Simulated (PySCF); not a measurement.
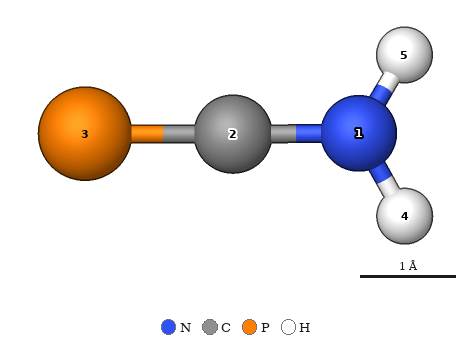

*The structure (ball-and-stick view, seen on its broad side; atoms are numbered from 1 in the order of the input).*

Bond lengths as drawn: C–N 1.32 Å, C–P 1.56 Å and H–N 1.01 Å.

**Excited-state calculation, with input and output: CH$_{2}$NP**

System: CH$_{2}$NP.
Method: TDDFT (B3LYP)/cc-pVDZ, RKS (PySCF 2.14.0).

The geometry comes from this level: GFN2-xTB.

## Input (input.py)
```python
from pyscf import gto, dft, tdscf

mol = gto.M(
    atom='''
N     -0.471846     0.904744    -0.712446
C      0.744779    -0.906747     0.512040
P      2.311891    -3.013849     1.843655
H     -1.977202     0.403702    -1.774491
H     -0.607604     2.612150     0.131223
''',
    verbose=3,
    max_memory=1860,
    unit='bohr',
    basis='cc-pvdz',
)

ks = dft.RKS(mol)
ks.xc = 'b3lyp'
ks.grids.level = 5
ks.conv_tol = 1e-10
ks.kernel()
if not ks.converged:
    ks = ks.newton().run(ks.mo_coeff, ks.mo_occ)

energy = ks.e_tot
print('Final energy', energy)

td = tdscf.TDDFT(ks)
td.nstates = 3
td.kernel()
td.analyze()
roots = td.e * 27.211386
osc = td.oscillator_strength()
print('state   eV      nm      f')
for i, (w, f) in enumerate(zip(roots, osc), 1):
    print('%3d %9.4f %8.1f %9.5f' % (i, w, 1239.842 / w, f))
```

Machine: 1 thread of Arm Neoverse V1, 24 GiB of memory available, shared host.

Command:
```bash
OMP_NUM_THREADS=1 python input.py
```

## Log
```
converged SCF energy = -435.384444660591
Final energy -435.3844446605908
Excitation energies (eV)
[3.4889169  4.82185318 5.67469311]

** Singlet excitation energies and oscillator strengths **
state   eV      nm      f
  1    3.4889    355.4   0.00005
  2    4.8219    257.1   0.00361
  3    5.6747    218.5   0.00035
```

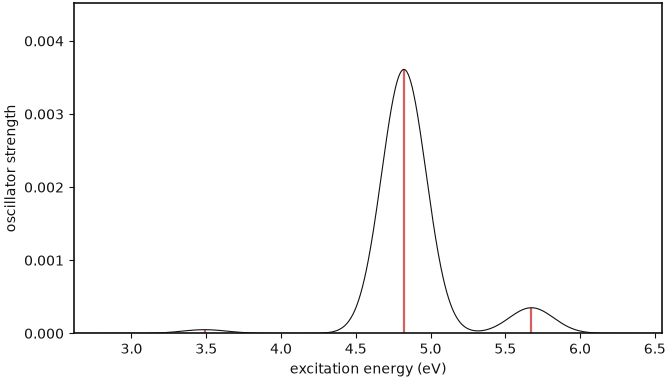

*Computed excitations as sticks (degenerate states added up, dark ones marked on the axis), with a Gaussian envelope of 0.35 eV full width at half maximum, scaled to the tallest.*

Of the 3 states the lowest lies at 3.49 eV (f = 0.000); the strongest line is at 4.82 eV, or 257 nm (f = 0.004).

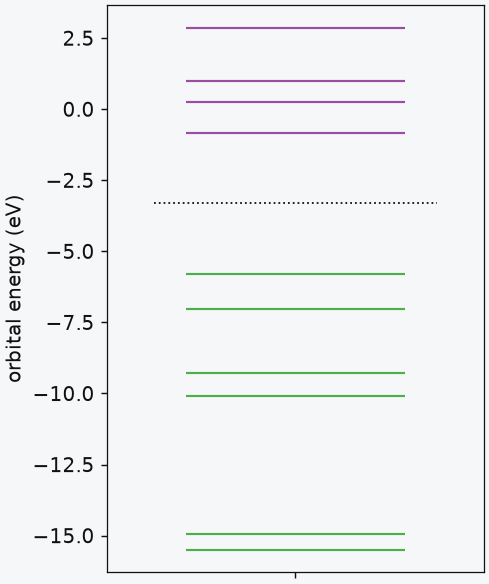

*Orbital energies near the frontier; the dotted line parts filled from empty levels, and levels within 0.02 eV of each other stand side by side.*

Highest filled −5.79 eV, lowest empty −0.83 eV, 4.96 eV apart.

## Results in brief

| quantity | value |
| --- | --- |
| outcome | converged |
| total energy | −435.384445 hartree |
| basis functions | 56 |
| HOMO | −5.79 eV |
| LUMO | −0.83 eV |
| dipole moment | 3.28 D |
| lowest excitation | 3.49 eV |
| wall time | 100 s |
| peak memory | 0.5 GiB |
